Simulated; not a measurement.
# Neighbours in CuF, shell by shell

CuF (space group Pm3̄m, No. 221); a = 2.739 Å. Cell and atoms were relaxed with r²SCAN.

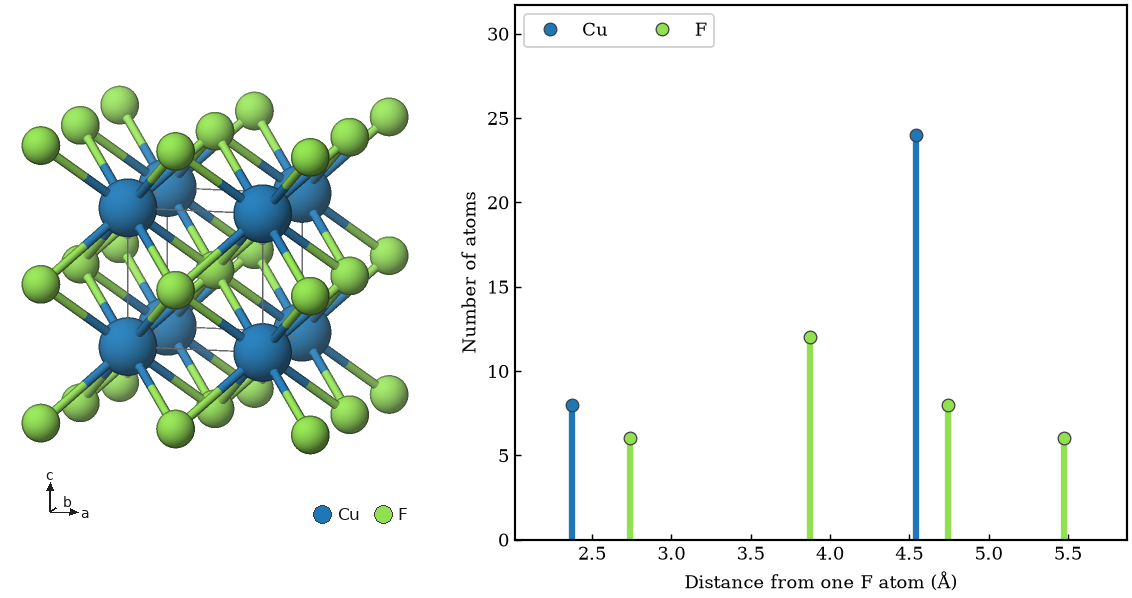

Counting outward from one F, the atoms come in shells: 8 Cu at 2.37 Å, 6 F at 2.74 Å, 12 F at 3.87 Å and 24 Cu at 4.54 Å. These are the distances at which a pair distribution function of the crystal peaks. The nearest other F atoms lie 2.74 Å away, 1.15 times as far as the first shell.

| distance (Å) | element | atoms |
| --- | --- | --- |
| 2.372 | Cu | 8 |
| 2.739 | F | 6 |
| 3.874 | F | 12 |
| 4.543 | Cu | 24 |
| 4.745 | F | 8 |
| 5.479 | F | 6 |

This arrangement was built for the calculation; it isn't taken from a measured crystal.

Cost of the run (cell relaxation, r2SCAN, CuF, 2 atoms, k-mesh 14×14×14, cutoff 500 eV): 5.6 s of wall time on 4 threads of Arm Neoverse V1, shared host.
